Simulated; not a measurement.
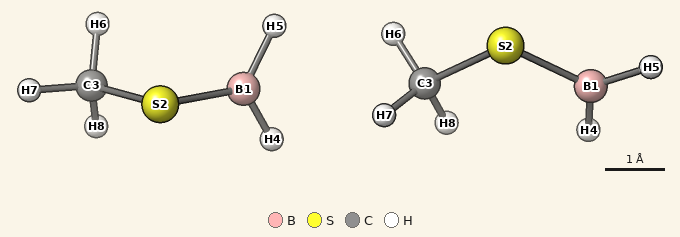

Two geometries of CH₅BS (coarse preliminary run), drawn at one scale. One is the start of a relaxation, the other its converged end. Style: ball-and-stick. Shown face on.

These are results of RKS PBE-D4/def2-SVP, not measurements. Settings: force threshold 0.03 eV/Å; at most 200 steps.

**Which of the two is the end point?**

The right one is the relaxed one. The start comes from a force field. The energy falls by 128.2 kJ/mol in 20 accepted moves (22 points after the start). The largest force component goes from 2.9 to 0.029 eV/Å. The line search rejected the trial steps at points 15, 17 of the run, counted from 0. The forces were under the threshold at step 14 (counted from 0), but the run went on from there. The largest move after the best rigid fit is that of H5, 1.18 Å. Largest moves by element: H 1.18 Å, S 1.07 Å, B 0.14 Å, C 0.13 Å. Near-neighbour distances that change, for instance: B1–H4 1.139 → 1.214 Å, B1–S2 1.823 → 1.764 Å, C3–H8 1.048 → 1.106 Å, C3–H7 1.164 → 1.107 Å. Among the angles between lasting bonds that change: B1–S2–C3 92.5° → 106.0°, S2–B1–H5 121.9° → 115.0°, H4–B1–H5 116.7° → 123.4°. Among other motions, groups turn about B1–S2 by about 90°, S2–C3 by about 60°.

A run of the calculation behind this (8 atoms in its input) took 18 s on 2 threads (processor not recorded). The program was a development build.
